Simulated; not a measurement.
# AsS5: a trial structure relaxed, part 4 of 4

The task: take a trial cell of AsS5 to zero force and stress.

DFT PBE, scalar-relativistic, plane waves, PAW. The steps go on from the part before.

## 6. Relaxation on the finer mesh

The end of the coarse run is made exact in the group found at a tolerance of 0.06 Å and reduced to its primitive cell.

input.yaml

```yaml
crystal:
  lattice:
    - [6.5623066997, 0.0, 0.0]
    - [-3.2811533498, 5.6831243093, 0.0]
    - [0.0, 0.0, 3.1227164178]
  atoms:
    - { symbol: As, position: [0.0, 0.0, 0.0] }
    - { symbol: S, position: [0.5, 0.0, 0.5] }
    - { symbol: S, position: [0.5, 0.5, 0.5] }
    - { symbol: S, position: [0.0, 0.5, 0.5] }
    - { symbol: S, position: [0.3333333333, 0.6666666667, 0.0] }
    - { symbol: S, position: [0.6666666667, 0.3333333333, 0.0] }
basis:
  ecutwfc: 420
kpoints:
  mp_grid: { grid: [6, 6, 12] }
hamiltonian:
  xc: pbe
scf:
  occupations: { method: gaussian, width: 0.1 }
output:
  forces: true
  stress: true
  eigenvalues: true
  write_density: true
  write_potential: true
  elf: true
  volumetric_format: npy
relax:
  adjacent_minimum: "off"
  f_tol: 0.01
  max_steps: 80
  cell: { stress_tol: 0.05 }
```

Launch:

```console
$ dft run input.yaml --threads 1 --pin off --max-ram 2560MiB --backend cpu --events-out ev --progress --plain --runs-dir out
```

What it wrote:

```text
Warning: RAYON_NUM_THREADS=1 ignored (pool sized by the plan → 1); use --threads N
Engine: dft, x86_64-unknown-linux-gnu
Pseudopotentials: kind: paw
Pseudopotential: As, paw, valence charge 15, recommended cutoff 420 eV (normal), As.paw
Pseudopotential: S, paw, valence charge 6, recommended cutoff 420 eV (normal), S.paw
Functional definition: PBE
  parameter kappa = 0.804
  parameter beta = 0.06672455060314922
  exchange = pbe_x(kappa = kappa, mu = beta*pi^2/3)
  correlation = pbe_c(beta = beta)
Crystal: 6 atoms, lattice volume = 116.460 Å³
Basis set: ecut = 420 eV, 2267 PW (Γ), exchange–correlation on 90×90×48 points (8 copies of the dense FFT grid, shifted against one another)
Bands: 29, of which v1, the nominal top of the filled ones, is band 23 counted from 1 (22 counted from 0)
Symmetry: 24 space group operations
Space group: P6/mmm (ITA 191), of the structure as read, at distance tolerance 4.9e-5 Å
k-points: 49 of 432
Non-local potential: As, projectors of the file, l = 0: 2, l = 1: 2, l = 2: 3, l = 3: 1
Non-local potential: S, projectors of the file, l = 0: 2, l = 1: 2, l = 2: 2
PAW form: soft (Blöchl's): semilocal exchange-correlation on the pseudo side does not see the compensation charge
PAW one-centre angular grid: As, 590 points (default); XC on 64 Gauss nodes
PAW one-centre angular grid: S, 110 points (default); XC on 64 Gauss nodes
Initial density: superposition of atomic densities (neutral atoms: chi_scale 0, normalization atom), corrected by the library's trained network
Initial wavefunctions: pseudopotential atomic-orbital guess
Functional: x = pbe(κ = 0.804, μ = 0.2195149727645171), c = pbe(β = 0.06672455060314922)
SCF iter   1: F=—  HF=-9360.864670 eV  |F-HF|=—  |Δ(HF+E_count)|=         —  Δρ=2.76e-3  dr2=1.21e-2  ethr=1.77e-3  ⟨swp⟩=7.2  Hψ=6506  notcnv=0
preconditioner: auto → Kerker (q_TF=auto, 2.328 Å⁻¹)  [metal: Δε(μ)=0.019 eV  Ē_g=8.456 eV  σ=0.100 eV  W_gap=0.11  n_scr=32 (ndim 8)  ℏωp=20.4 eV  f_vac=0.000  D(μ)=3.62/eV (n_scr^D=32)]
SCF iter   2: F=—  HF=-9360.863701 eV  |F-HF|=—  |Δ(HF+E_count)|=   9.69e-4  Δρ=1.72e-3  dr2=4.90e-3  ethr=2.69e-5  ⟨swp⟩=1.5  Hψ=1886  notcnv=0
SCF iter   3: F=—  HF=-9360.864044 eV  |F-HF|=—  |Δ(HF+E_count)|=   3.43e-4  Δρ=2.61e-4  dr2=8.60e-5  ethr=1.09e-5  ⟨swp⟩=2.4  Hψ=2129  notcnv=0
SCF iter   4: F=—  HF=-9360.863999 eV  |F-HF|=—  |Δ(HF+E_count)|=   4.47e-5  Δρ=1.11e-4  dr2=2.17e-5  ethr=1.91e-7  ⟨swp⟩=2.0  Hψ=2222  notcnv=0
SCF iter   5: F=—  HF=-9360.864001 eV  |F-HF|=—  |Δ(HF+E_count)|=   1.92e-6  Δρ=4.92e-5  dr2=3.55e-6  ethr=4.82e-8  ⟨swp⟩=2.3  Hψ=2430  notcnv=0
SCF iter   6: F=—  HF=-9360.864001 eV  |F-HF|=—  |Δ(HF+E_count)|=   1.29e-7  Δρ=1.89e-5  dr2=3.45e-7  ethr=7.90e-9  ⟨swp⟩=2.1  Hψ=2429  notcnv=0
SCF iter   7: F=-9360.864001 eV  HF=-9360.864001 eV  |F-HF|=6.18e-10  |Δ(HF+E_count)|=   8.06e-8  Δρ=2.02e-6  dr2=7.89e-9  ethr=2.22e-10  ⟨swp⟩=10.7  Hψ=9240  notcnv=0
SCF 1 converged in 7 iterations: F = -9360.864001 eV  dr2 = 7.89e-9
relax step   1: F+E_penalty+E_count = -9360.86400085 eV  Δ(F+E_penalty+E_count) = +0.000e0 eV  max|allowed force component| = 8.018e-17 eV/Å  Δτ_max = 0.0000 Å  P = +0.580 GPa  Ω = 116.460 Å³  (7 SCF iters, dr2 threshold 1.00e-7 eV, accepted)
Crystal: 6 atoms, lattice volume = 116.834 Å³
Basis set: ecut = 420 eV, 2279 PW (Γ), exchange–correlation on 90×90×48 points (8 copies of the dense FFT grid, shifted against one another)
Initial density: handed on by an earlier stage of this run
Initial wavefunctions: those handed on with the density
iter 1 solved again at ethr=1.36e-6 eV; its pass at ethr=3.10e-3 eV (dr2=6.14e-4 eV) is discarded
SCF iter   1: F=—  HF=-9360.870642 eV  |F-HF|=—  |Δ(HF+E_count)|=         —  Δρ=8.45e-4  dr2=6.38e-4  ethr=1.36e-6  ⟨swp⟩=2.1  Hψ=8196  notcnv=0
preconditioner: auto → Kerker (q_TF=auto, 2.327 Å⁻¹)  [metal: Δε(μ)=0.023 eV  Ē_g=8.416 eV  σ=0.100 eV  W_gap=0.13  n_scr=32 (ndim 8)  ℏωp=20.3 eV  f_vac=0.000  D(μ)=3.55/eV (n_scr^D=32)]
SCF iter   2: F=—  HF=-9360.870531 eV  |F-HF|=—  |Δ(HF+E_count)|=   1.11e-4  Δρ=4.64e-4  dr2=2.24e-4  ethr=1.36e-6  ⟨swp⟩=1.0  Hψ=1421  notcnv=0
SCF iter   3: F=—  HF=-9360.870465 eV  |F-HF|=—  |Δ(HF+E_count)|=   6.60e-5  Δρ=5.76e-5  dr2=7.28e-6  ethr=4.98e-7  ⟨swp⟩=2.6  Hψ=2244  notcnv=0
SCF iter   4: F=—  HF=-9360.870466 eV  |F-HF|=—  |Δ(HF+E_count)|=   1.00e-6  Δρ=1.61e-5  dr2=3.41e-7  ethr=1.62e-8  ⟨swp⟩=2.0  Hψ=2423  notcnv=0
iter 5 did not close the SCF: its close was put off for the readings that it lacked (scf_convergence_deferred on its scf_iter line)
SCF iter   5: F=-9360.870465 eV  HF=-9360.870465 eV  |F-HF|=3.89e-8  |Δ(HF+E_count)|=   5.37e-7  Δρ=6.53e-6  dr2=5.37e-8  ethr=7.57e-10  ⟨swp⟩=2.0  Hψ=2493  notcnv=0
SCF iter   6: F=-9360.870465 eV  HF=-9360.870465 eV  |F-HF|=3.59e-9  |Δ(HF+E_count)|=   4.46e-8  Δρ=1.88e-6  dr2=4.93e-9  ethr=1.19e-10  ⟨swp⟩=5.3  Hψ=7987  notcnv=0
the search or the solves at the SCF's close seem to have found levels that the self-consistency loop had missed (the run counts 1). By its estimate they hold under 1e-12 electrons; where the run keeps them, the occupations were computed again with them
SCF 2 converged in 6 iterations: F = -9360.870465 eV  dr2 = 4.93e-9
relax step   2: F+E_penalty+E_count = -9360.87046531 eV  Δ(F+E_penalty+E_count) = -6.464e-3 eV  max|allowed force component| = 6.129e-17 eV/Å  Δτ_max = 0.0000 Å  P = +0.148 GPa  Ω = 116.834 Å³  energy of the carried Pulay correction = -2.969e-5 eV  (6 SCF iters, dr2 threshold 6.00e-7 eV, accepted)
Crystal: 6 atoms, lattice volume = 117.021 Å³
iter 1 solved again at ethr=2.34e-7 eV; its pass at ethr=3.10e-3 eV (dr2=1.05e-4 eV) is discarded
SCF iter   1: F=—  HF=-9360.870595 eV  |F-HF|=—  |Δ(HF+E_count)|=         —  Δρ=1.37e-4  dr2=1.05e-4  ethr=2.34e-7  ⟨swp⟩=2.4  Hψ=6698  notcnv=0
preconditioner: auto → Kerker (q_TF=auto, 2.327 Å⁻¹)  [metal: Δε(μ)=0.023 eV  Ē_g=8.405 eV  σ=0.100 eV  W_gap=0.13  n_scr=32 (ndim 8)  ℏωp=20.3 eV  f_vac=0.000  D(μ)=3.52/eV (n_scr^D=32)]
SCF iter   2: F=—  HF=-9360.870589 eV  |F-HF|=—  |Δ(HF+E_count)|=   5.87e-6  Δρ=7.89e-5  dr2=3.62e-5  ethr=2.34e-7  ⟨swp⟩=1.0  Hψ=1421  notcnv=0
SCF iter   3: F=—  HF=-9360.870574 eV  |F-HF|=—  |Δ(HF+E_count)|=   1.48e-5  Δρ=1.69e-5  dr2=1.00e-6  ethr=8.05e-8  ⟨swp⟩=1.0  Hψ=1421  notcnv=0
SCF iter   4: F=—  HF=-9360.870574 eV  |F-HF|=—  |Δ(HF+E_count)|=   4.97e-7  Δρ=9.01e-6  dr2=1.16e-7  ethr=2.23e-9  ⟨swp⟩=2.0  Hψ=2385  notcnv=0
iter 5 did not close the SCF: its close was put off for the readings that it lacked (scf_convergence_deferred on its scf_iter line)
SCF iter   5: F=-9360.870574 eV  HF=-9360.870574 eV  |F-HF|=3.92e-9  |Δ(HF+E_count)|=   4.31e-9  Δρ=2.10e-6  dr2=8.58e-9  ethr=2.58e-10  ⟨swp⟩=2.1  Hψ=2083  notcnv=0
SCF iter   6: F=-9360.870574 eV  HF=-9360.870574 eV  |F-HF|=3.06e-10  |Δ(HF+E_count)|=  8.22e-10  Δρ=6.25e-7  dr2=6.21e-10  ethr=1.91e-11  ⟨swp⟩=4.6  Hψ=7316  notcnv=0
SCF 3 converged in 6 iterations: F = -9360.870574 eV  dr2 = 6.21e-10
relax step   3: F+E_penalty+E_count = -9360.87057373 eV  Δ(F+E_penalty+E_count) = -1.084e-4 eV  max|allowed force component| = 5.782e-17 eV/Å  Δτ_max = 0.0000 Å  P = +0.037 GPa  Ω = 117.021 Å³  energy of the carried Pulay correction = -4.163e-5 eV  (6 SCF iters, dr2 threshold 1.05e-7 eV, accepted)
Initial wavefunctions: pseudopotential atomic-orbital guess (no wavefunctions were taken with the density)
iter 1 solved again at ethr=3.00e-7 eV; its pass at ethr=3.10e-3 eV (dr2=1.35e-4 eV) is discarded
SCF iter   1: F=—  HF=-9360.870634 eV  |F-HF|=—  |Δ(HF+E_count)|=         —  Δρ=7.17e-6  dr2=5.28e-9  ethr=3.00e-7  ⟨swp⟩=3.1  Hψ=10219  notcnv=0
eigensolver tolerance schedule: the retry pair's looser diagonalisation over-reported the residual by 25591.18 of it (diagonalisation noise at an unbounded share of the residual, at the tolerance the schedule requests for it); recorded, not acted on — ethr = c·dr2/N_el stays at c = 1.0e-1
preconditioner: auto → Kerker (q_TF=auto, 2.327 Å⁻¹)  [metal: Δε(μ)=0.022 eV  Ē_g=8.404 eV  σ=0.100 eV  W_gap=0.12  n_scr=32 (ndim 8)  ℏωp=20.3 eV  f_vac=0.000  D(μ)=3.53/eV (n_scr^D=32)]
SCF iter   2: F=—  HF=-9360.870626 eV  |F-HF|=—  |Δ(HF+E_count)|=   7.42e-6  Δρ=3.82e-6  dr2=1.98e-9  ethr=1.17e-11  ⟨swp⟩=3.6  Hψ=3535  notcnv=0
SCF iter   3: F=—  HF=-9360.870626 eV  |F-HF|=—  |Δ(HF+E_count)|=   8.64e-8  Δρ=1.37e-6  dr2=4.19e-10  ethr=4.40e-12  ⟨swp⟩=2.1  Hψ=2095  notcnv=0
iter 4 did not close the SCF: its close was put off for the readings that it lacked (scf_convergence_deferred on its scf_iter line)
SCF iter   4: F=-9360.870626 eV  HF=-9360.870626 eV  |F-HF|=6.73e-11  |Δ(HF+E_count)|=   1.09e-8  Δρ=1.63e-7  dr2=3.59e-11  ethr=1.00e-12  ⟨swp⟩=2.0  Hψ=2421  notcnv=0
iter 5 did not close the SCF: its close was put off for the readings that it lacked (scf_convergence_deferred on its scf_iter line)
SCF iter   5: F=-9360.870626 eV  HF=-9360.870626 eV  |F-HF|=1.82e-12  |Δ(HF+E_count)|=  8.00e-11  Δρ=5.91e-8  dr2=8.16e-12  ethr=1.00e-12  ⟨swp⟩=1.0  Hψ=1421  notcnv=0
iter 6 did not close the SCF: its close was put off for the readings that it lacked (scf_convergence_deferred on its scf_iter line)
SCF iter   6: F=-9360.870626 eV  HF=-9360.870626 eV  |F-HF|=1.82e-12  |Δ(HF+E_count)|=    0.00e0  Δρ=2.07e-8  dr2=4.41e-13  ethr=1.00e-12  ⟨swp⟩=1.0  Hψ=1421  notcnv=0
iter 7 did not close the SCF: its close was put off for the readings that it lacked (scf_convergence_deferred on its scf_iter line)
SCF iter   7: F=-9360.870626 eV  HF=-9360.870626 eV  |F-HF|=0.00e0  |Δ(HF+E_count)|=  1.82e-12  Δρ=4.36e-9  dr2=1.73e-14  ethr=1.00e-12  ⟨swp⟩=1.0  Hψ=1421  notcnv=0
SCF iter   8: F=-9360.870626 eV  HF=-9360.870626 eV  |F-HF|=0.00e0  |Δ(HF+E_count)|=    0.00e0  Δρ=7.40e-10  dr2=9.91e-16  ethr=1.00e-12  ⟨swp⟩=3.0  Hψ=4440  notcnv=0
SCF 4 converged in 8 iterations: F = -9360.870626 eV  dr2 = 9.91e-16
relax step   4: F+E_penalty+E_count = -9360.87062645 eV  Δ(F+E_penalty+E_count) = -5.273e-5 eV  max|allowed force component| = 5.089e-17 eV/Å  Δτ_max = 0.0000 Å  P = +0.037 GPa  Ω = 117.021 Å³  stress off target by 3.99e-2 GPa  SCF on the basis re-selected at this cell (its energy is not comparable with the rows above)  (8 SCF iters)
basis re-selected at this cell: Δ(F+E_penalty+E_count) = -5.273e-5 eV, ΔP = +0.001 GPa vs the last step (what re-selecting the basis moved, of the pressure what is left beyond the Pulay correction that the steps carried, after the strain that the cell walked since its last selection, with what the two solves' SCF thresholds leave and, on support functions, any second-order correction that the steps lacked; it is no measure of the basis error at this ecutwfc). This SCF's stress stands 3.99e-2 GPa from its target on what of the cell is left free (relax.cell.stress_tol is 5.00e-2 GPa) and its largest allowed force component is 5.09e-17 eV/Å (relax.f_tol is 1.00e-2 eV/Å): within both
SCF converged after 8 iterations
Free energy (F): -9360.870626 eV
Harris-Foulkes:  -9360.870626 eV  (|F-HF|=0.00e0)
Internal energy: -9360.852974 eV  (E = F + TS)
E sigma→0 (E₀):  -9360.861800 eV
Entropy (-TS):   -0.017653 eV (-2.942 meV/atom)
Fermi energy:    7.504815 eV
--- Per-component energies (eV) ---
  E_band       = -257.638432
  E_kinetic    = 623.543588
  E_local      = -2400.307904  (includes V_loc(G=0)·N_el)
  E_nonlocal   = -524.142860
  E_hartree    = 1171.070132
  E_xc         = -558.518977
  E_vxc        = -508.347095  (∫ρ·V_xc dr)
  E_paw        = -4834.533515  (= ΣΔE_a)
  E_vpaw       = 209.475559  (= ΣTr[D̂ρ^β])
  E_aug_tail   = 0.000016  (compensation charges beyond the density's cutoff)
  E_ewald      = -2837.963454
  E_smearing   = -0.017653  (= −TS)
  E_closure    = 0.000000  (closes the sum)
  Σ components = -9360.870626   (vs F -9360.870626, Δ=0.00e0)
--- Forces (eV/Å), atoms counted from 1 ---
  atom   1  As    -0.00000000     0.00000000     0.00000000
  atom   2  S      0.00000000     0.00000000     0.00000000
  atom   3  S     -0.00000000    -0.00000000     0.00000000
  atom   4  S      0.00000000    -0.00000000     0.00000000
  atom   5  S      0.00000000    -0.00000000     0.00000000
  atom   6  S     -0.00000000     0.00000000    -0.00000000
  max |Σ_I F_I| component: 4.16e-17 eV/Å
--- Stress (GPa, compression-positive) ---
        0.039940       0.000000      -0.000000
        0.000000       0.039940      -0.000000
       -0.000000      -0.000000       0.032205
  P = ⅓ Tr σ = 0.0374 GPa (0.374 kbar)
--- Band table (eV; the first three rows and the last of 49) ---
  k-point 0: bands = ["-28.7407", "-28.7407", "-28.6884", "-28.6884", "-28.6834", "-9.7374", "-7.4627", "-6.1097", "-6.1097", "-3.1216", "-1.0480", "0.7650", "0.7650", "3.1322", "4.3530", "4.3530", "5.2769", "6.1907", "6.1907", "6.4134", "6.5368", "6.5368", "6.7999", "8.2216", "8.2216", "10.6660", "10.6927", "11.0124", "11.0124"]
  k-point 1: bands = ["-28.7407", "-28.7407", "-28.6887", "-28.6887", "-28.6822", "-9.6478", "-7.3868", "-6.0390", "-6.0390", "-3.0526", "-1.3449", "0.8551", "0.8551", "3.1713", "4.1346", "4.4289", "4.4289", "5.0965", "5.0965", "6.4560", "7.4141", "7.4141", "7.9578", "8.2207", "8.2207", "10.0121", "10.4736", "10.4736", "11.0478"]
  k-point 2: bands = ["-28.7406", "-28.7406", "-28.6896", "-28.6896", "-28.6790", "-9.3801", "-7.1642", "-5.8331", "-5.8331", "-2.8687", "-2.1181", "1.1247", "1.1247", "2.5571", "3.3410", "3.7587", "3.7587", "4.6508", "4.6508", "6.5762", "8.1532", "8.1532", "8.2085", "8.2085", "8.6258", "9.3614", "9.3614", "9.5533", "10.2239"]
  k-point 48: bands = ["-28.7403", "-28.7403", "-28.6931", "-28.6931", "-28.6657", "-6.3193", "-6.3193", "-5.8036", "-5.8036", "-4.6597", "-1.7836", "0.3303", "0.9720", "0.9720", "1.6943", "1.6943", "3.8073", "4.3521", "5.0823", "5.8889", "5.8889", "6.4029", "7.7503", "7.7503", "8.3677", "8.3677", "9.1250", "9.9950", "9.9950"]
--- Relaxed structure (3 steps of the walk, 3 accepted, 1 SCFs on fresh bases) ---
  F+E_penalty+E_count = -9360.87062645 eV   max|allowed force component| = 5.089e-17 eV/Å   (the final SCF, on the basis selected at the relaxed cell)
  cell:  # Å, volume = 117.0213 Å³
    - [6.537743450937568, -2.875938238692296e-11, 1.049411396344605e-18]
    - [-3.2688717254438777, 5.661851911951656, -5.247056981683043e-19]
    - [4.993692532780093e-19, 8.210249677753562e-35, 3.1613925100109714]
  atoms:
    - { symbol: As, position: [8.422570405511021e-35, 1.6002939029705714e-35, 6.424461132518561e-37] }
    - { symbol: S, position: [0.5, 4.0370278370559346e-28, 0.5] }
    - { symbol: S, position: [0.5, 0.5000000000000001, 0.5] }
    - { symbol: S, position: [-3.8191254905212277e-20, 0.5, 0.5] }
    - { symbol: S, position: [0.3333333333333333, 0.6666666666666667, -3.951342768495092e-35] }
    - { symbol: S, position: [0.6666666666666669, 0.33333333333333337, 2.407412430484045e-35] }
```

Run time: 40 s. Hardware: 1 thread of Intel Xeon at 2.70GHz, shared host; peak memory 0.48 GiB.

Step by step:

```
step  E - E(step 1) (eV/cell)  largest force component (eV/Å)  pressure (GPa)  volume (Å³)
   1                   0.0000                          0.0000            0.58       116.46
   2                  -0.0065                          0.0000            0.15       116.83
   3                  -0.0066                          0.0000            0.04       117.02
   4                  -0.0066                          0.0000            0.04       117.02
```

Step 1 is the start. Step 4 repeats the geometry before it on a plane-wave basis chosen anew for that cell, so its energy need not be comparable with the rows above.

|  | before | after | change |
| --- | --- | --- | --- |
| a (Å) | 6.562 | 6.538 | -0.4 % |
| b (Å) | 6.562 | 6.538 | -0.4 % |
| c (Å) | 3.123 | 3.161 | +1.2 % |
| volume (Å³/atom) | 19.41 | 19.50 | +0.5 % |
| shortest distance (Å) | 2.455 | 2.462 | +0.3 % |
| space group (0.01 Å) | P6/mmm | P6/mmm | same |

Forces and stress were held to the start's 24 operations: a distortion of lower symmetry was not tested.

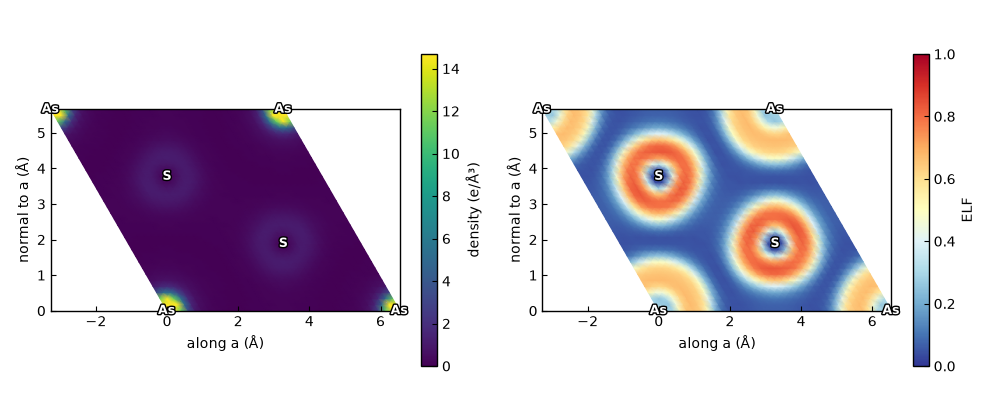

Density (left) and ELF (right) in a lattice plane of the grid's cell (edges 6.54 and 6.54 Å, at 0.000 of the third edge), which holds As and S. Only atoms in the plane are labelled; the density scale stops at 14.69 e/Å³. Both are smooth fields of the valence electrons: close to the nuclei they are not physical.

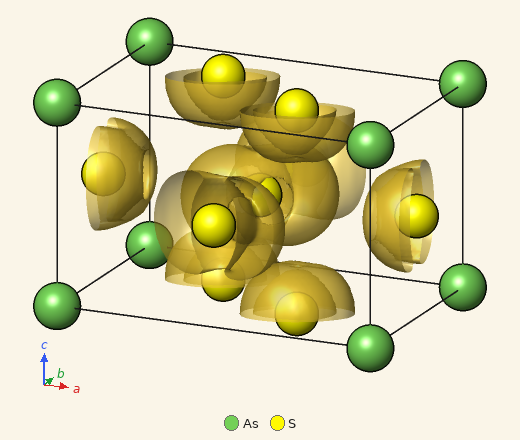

Surface of ELF = 0.79, drawn in one cell.

Outside the cores ELF peaks at 0.94 beside S, off the lines to its neighbours, 0.9 Å from S; 0.85 in the shell around S, 0.8 Å from S; 0.68 in the shell around As, 0.9 Å from As.

## 7. Outcome

This closing draws on all 4 parts. Changes of volume or cell count from the first structure of part 1.

| quantity | value |
| --- | --- |
| symmetry at the end (tolerance 0.05 Å) | space group P6/mmm (No. 191) |
| conventional cell | a = 6.538 Å, b = 6.538 Å, c = 3.161 Å, α = 90.00°, β = 90.00°, γ = 120.00° |
| volume | 19.50 Å³/atom |
| energy over the elements | +0.93 eV/atom |
| gap on the mesh | none (metal) |

**Reading.** The space group P6/mmm (No. 191) is kept, and the volume per atom shrinks by 23.3 % from the first guess. The formation energy is positive, so the separate elements lie lower. No finished test with a distortion of lower symmetry is shown, so the end may be a saddle point. The final runs have no spin polarisation, so no magnetic state was tried and one may lie lower.
